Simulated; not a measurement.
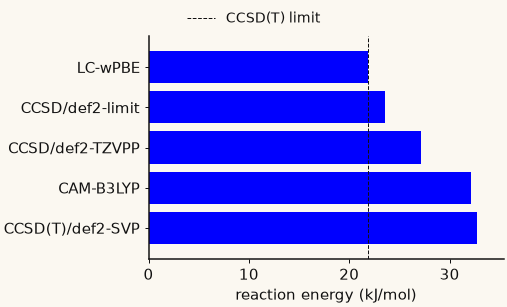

Electronic reaction energy of C₂H₆AlFO (C[O][Al]([CH3])[F]) + H₂S (S) → CH₄AlFS ([CH3][Al]([F])[SH]) + CH₄O (CO) (SMILES in brackets) at several levels (functionals in def2-TZVPP unless a basis is named), isolated molecules at PBE0-D4 triple-zeta geometries, minima by their frequencies, no zero-point or thermal terms. The line is frozen-core CCSD(T) at the basis limit (MP2 extrapolated from triple and quadruple zeta, plus CCSD(T) less MP2 in a smaller set). The distance of CCSD/def2-TZVPP and CCSD(T)/def2-SVP to the limit includes basis error.

> Which level comes closest to the line (CCSD(T) limit), and which misses most?

Closest LC-wPBE (21.9 kJ/mol), against 21.8 kJ/mol; farthest CCSD(T)/def2-SVP (32.8 kJ/mol).

> Give the values.

```
           level  kJ/mol  less CCSD(T) limit
         LC-wPBE    21.9                 0.0
 CCSD/def2-limit    23.5                 1.7
 CCSD/def2-TZVPP    27.1                 5.3
       CAM-B3LYP    32.1                10.3
CCSD(T)/def2-SVP    32.8                10.9
   CCSD(T) limit    21.8                 0.0
```

Note: one conformer of each flexible molecule.
